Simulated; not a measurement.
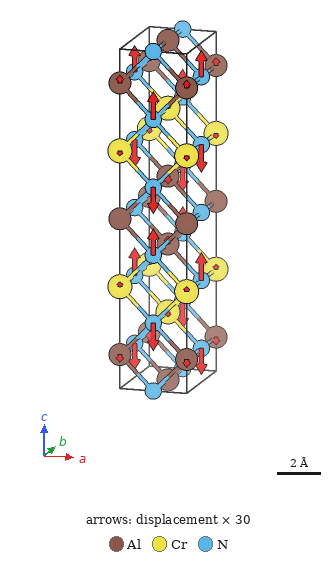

This is a relaxation of a crystal of Al$_{3}$Cr$_{2}$N$_{5}$ (a generated structure, set up in Immm) (coarse preliminary run). The starting structure is drawn; red arrows show the displacements (the part carried along by the change of the cell is left out), magnified 30 times.

The picture is a ball-and-stick view of the conventional cell (2 times the calculation's cell), seen slightly off an axis. Lengths and directions refer to the drawn axes.

These are results of an electronic-structure code, DFT PBE, scalar-relativistic, plane waves, PAW, not measurements.

The input:
```yaml
crystal:
  lattice:
    - [-1.62614468, 2.29971586, 8.1307234]
    - [1.62614468, -2.29971586, 8.1307234]
    - [1.62614468, 2.29971586, -8.1307234]
  atoms:
    - { symbol: Al, position: [0.9, 0.9, 0.0] }
    - { symbol: Al, position: [0.5, 0.5, 0.0] }
    - { symbol: Al, position: [0.1, 0.1, 0.0] }
    - { symbol: Cr, position: [0.3, 0.3, 0.0], spin: 3.0 }
    - { symbol: Cr, position: [0.7, 0.7, 0.0], spin: 3.0 }
    - { symbol: "N", position: [0.8, 0.3, 0.5] }
    - { symbol: "N", position: [0.4, 0.9, 0.5] }
    - { symbol: "N", position: [0.0, 0.5, 0.5] }
    - { symbol: "N", position: [0.6, 0.1, 0.5] }
    - { symbol: "N", position: [0.2, 0.7, 0.5] }
basis:
  ecutwfc: 420
kpoints:
  mp_grid: { grid: [6, 6, 6] }
hamiltonian:
  xc: pbe
scf:
  occupations: { method: gaussian, width: 0.1 }
  lower_state_search: "off"
output:
  forces: true
  stress: true
  eigenvalues: true
  populations: true
magnetization:
  spin_polarized: true
relax:
  adjacent_minimum: "off"
  f_tol: 0.04
  max_steps: 70
  cell: { stress_tol: 0.4 }
```

Launched with:
```bash
dft run input.yaml --threads 4 --pin off --max-ram 8192MiB --backend cpu --events-out ev --progress --plain --runs-dir out
```

What happened in the run?

The largest moves relative to the cell, 0.045 Å, are those of N6 and N10. N6 goes along +c. Largest moves by element: N 0.045 Å, Al 0.014 Å, Cr 0.009 Å. The volume changes by −28.0 %, with a 3.252 → 2.909 Å (−10.5 %), b 4.599 → 4.135 Å (−10.1 %), c 16.261 → 14.551 Å (−10.5 %). Some distances before and after: Al2–N7 2.300 → 2.027 Å, Al1–N6 2.300 → 2.035 Å, Al1–N8 2.300 → 2.048 Å, Al1–N7 2.300 → 2.068 Å. Bond angles that change, for instance: Cr5–N6–Cr5 90.0° → 87.9°, N10–Cr4–N10 90.0° → 87.9°, N6–Cr4–N6 180.0° → 178.0°. The space group stays Immm (No. 71). After 5 accepted moves (7 points after the start) the energy has fallen by 580 meV per atom. Largest force component: 0.35 eV/Å at the start, 0.0084 eV/Å at the end. Pressure: −40.74 GPa at the start and 0.03 GPa at the end. The SCF was repeated twice at an unchanged geometry on a basis and grid sized afresh for the cell, which shifted the energy by 2.8 meV per atom at most. Cost: 66 s on 4 threads of Intel(R) Xeon(R) Platinum 8259CL CPU @ 2.50GHz (Skylake/Cascade Lake), with other jobs on the host, peak memory 0.79 GiB.
